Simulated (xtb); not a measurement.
# C2H3Cl3Mo (Mo(CMe)Cl3) at GFN2-xTB

We compute a structure relaxation of C2H3Cl3Mo (Mo(CMe)Cl3). 

Program for the calculation: xtb 6.7.1 later snapshot.

6 further runs of the same task are left out: 6 set aside as unsound or not needed.

## Step 1: The system as given

C2H3Cl3Mo: 9 atoms, total charge 0, spin state singlet. As SMILES, `C[C]#[Mo]([Cl])([Cl])[Cl]`. The shape comes from GFN2-xTB, which is rough for such elements, and wasn't checked as a minimum. The run starts from this shape.

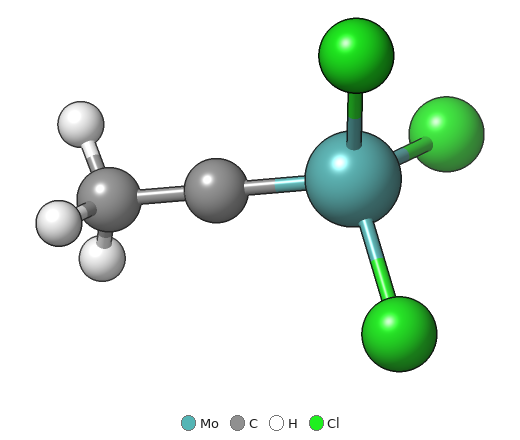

Viewed from a chosen angle; molybdenum teal, carbon grey, hydrogen white, chlorine green.

## Step 2: A structure relaxation at GFN2-xTB

The input, coord:

```
$coord
      0.013265877395      0.013795000710     -2.966340892348  mo
     -0.000226767135     -0.005158952320      0.495467292616  c
     -0.011546226621     -0.013851692494      3.205844781383  c
      0.983507961561      1.639053954194      3.933049188661  h
     -1.946814750851      0.022147590181      3.916910927557  h
      0.918274615739     -1.707254170032      3.925830434865  h
      4.010471267987      0.029498624805     -4.156603789204  cl
     -1.994492540975      3.468403329138     -4.160080885274  cl
     -1.972420539839     -3.446614786921     -4.194095955517  cl
$end
```

On the command line:

```bash
$ xtb coord --gfn2 --opt vtight --parallel 1 > coord.out
```

What it wrote:

```text
* xtb version 6.7.1
[...]
          :  # basis functions                  51          :
[...]
          :  # electrons                        38          :
[...]
          :  Hamiltonian                  GFN2-xTB          :
[...]
          :  net charge                          0          :
          :  unpaired electrons                  0          :
[...]
   *** convergence criteria satisfied after 19 iterations ***
[...]
   *** GEOMETRY OPTIMIZATION CONVERGED AFTER 6 ITERATIONS ***
[...]
   *** convergence criteria satisfied after 4 iterations ***
[...]
         ::                     SUMMARY                     ::
         :::::::::::::::::::::::::::::::::::::::::::::::::::::
         :: total energy             -21.601634489972 Eh    ::
         :: gradient norm              0.000070045535 Eh/a0 ::
         :: HOMO-LUMO gap              1.557166154981 eV    ::
         ::.................................................::
         :: SCC energy               -21.727819050301 Eh    ::
         :: -> isotropic ES            0.031218888382 Eh    ::
         :: -> anisotropic ES         -0.000728470697 Eh    ::
         :: -> anisotropic XC          0.016763992156 Eh    ::
         :: -> dispersion             -0.009335526758 Eh    ::
         :: repulsion energy           0.126184560328 Eh    ::
         :: add. restraining           0.000000000000 Eh    ::
         :: total charge               0.000000000000 e     ::
         :::::::::::::::::::::::::::::::::::::::::::::::::::::
[...]
        19        2.0000           -0.3608545              -9.8194 (HOMO)
        20                         -0.3036297              -8.2622 (LUMO)
[...]
     #   Z          covCN         q      C6AA      α(0)
     1  42          3.446     0.383   381.133    46.971
     2   6          1.904    -0.168    35.937     9.682
     3   6          3.759    -0.092    22.314     6.734
     4   1          0.924     0.082     1.957     2.188
     5   1          0.924     0.082     1.957     2.188
     6   1          0.924     0.082     1.957     2.188
     7  17          0.838    -0.123   102.912    15.519
     8  17          0.838    -0.123   102.912    15.519
     9  17          0.838    -0.123   102.911    15.519
[...]
     #   Z sym  total        # sym  WBO       # sym  WBO       # sym  WBO
 ---------------------------------------------------------------------------
     1  42      6.560 --     2      2.476     9      1.296     8      1.296
                             7      1.296
     2   6      3.843 --     1      2.476     3      1.110
     3   6      3.998 --     2      1.110     6      0.935     4      0.935
                             5      0.935
     4   1      0.990 --     3      0.935
     5   1      0.990 --     3      0.935
     6   1      0.990 --     3      0.935
     7  17      1.536 --     1      1.296
     8  17      1.536 --     1      1.296
     9  17      1.536 --     1      1.296
 ---------------------------------------------------------------------------
[...]
molecular dipole:
                 x           y           z       tot (Debye)
 q only:       -0.004      -0.004       0.989
   full:       -0.000       0.000      -0.037       0.094
molecular quadrupole (traceless):
[...]
          | TOTAL ENERGY              -21.601634489972 Eh   |
          | GRADIENT NORM               0.000070045535 Eh/α |
          | HOMO-LUMO GAP               1.557166154981 eV   |
           -------------------------------------------------
[...]
```

Standard error:

```text
normal termination of xtb
```

Wall time 0.087 s (1 thread of Arm Neoverse V1, shared host).

Step by step:

| step | energy from the first frame kept (eV) |
| --- | --- |
| 0 | 0.0000 |
| 1 | 0.0000 |
| 2 | 0.0000 |
| 3 | 0.0000 |
| 4 | 0.0000 |
| 5 | 0.0000 |

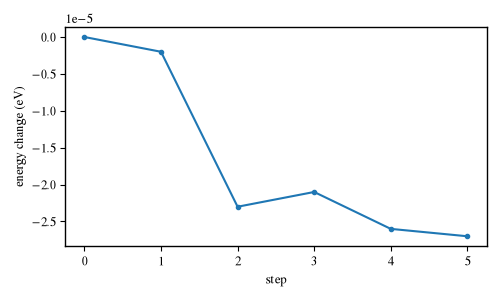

Energy along the run.

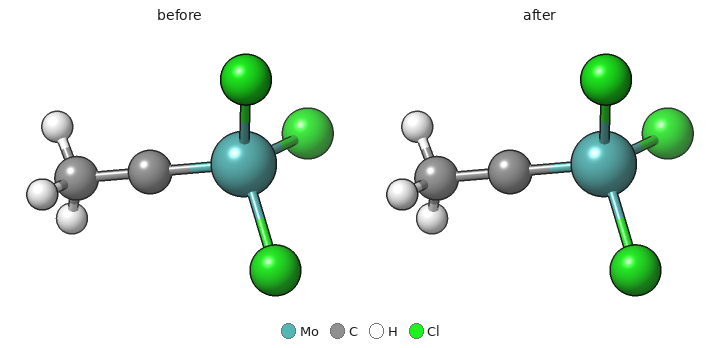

Before and after, at one scale.

After the run. Bond lengths: Mo1–C2 1.832 Å, C2–C3 1.434 Å, Mo1–Cl7 2.208 Å, Mo1–Cl8 2.208 Å, Mo1–Cl9 2.207 Å, C3–H4 1.091 Å, C3–H5 1.091 Å, C3–H6 1.091 Å. Some angles: Mo1–C2–C3 180.0°, C2–Mo1–Cl7 106.8°, C2–Mo1–Cl8 106.8°, C2–Mo1–Cl9 106.8°, Cl7–Mo1–Cl8 112.0°, Cl7–Mo1–Cl9 112.0°, Cl8–Mo1–Cl9 112.0°, C2–C3–H4 110.4°, C2–C3–H5 110.4°, C2–C3–H6 110.4°.

## Step 3: What came out

At GFN2-xTB:

| quantity | value |
| --- | --- |
| total energy at the end | -21.60163 Eh |
| dipole moment | 0.09 D |
| HOMO energy | -9.82 eV |
| LUMO energy | -8.26 eV |
| HOMO–LUMO gap | 1.56 eV |
| dispersion energy | -24.51 kJ/mol |
| mean polarisability (D4 model) | 116.5 bohr³ |

What this shows: At the final geometry: Bond lengths: Mo1–C2 1.832 Å, C2–C3 1.434 Å, Mo1–Cl7 2.208 Å, Mo1–Cl8 2.208 Å, Mo1–Cl9 2.207 Å, C3–H4 1.091 Å, C3–H5 1.091 Å, C3–H6 1.091 Å. Some angles: Mo1–C2–C3 180.0°, C2–Mo1–Cl7 106.8°, C2–Mo1–Cl8 106.8°, C2–Mo1–Cl9 106.8°, Cl7–Mo1–Cl8 112.0°, Cl7–Mo1–Cl9 112.0°, Cl8–Mo1–Cl9 112.0°, C2–C3–H4 110.4°, C2–C3–H5 110.4°, C2–C3–H6 110.4°. The optimisation took 6 steps and changed the energy by -0.000 eV.
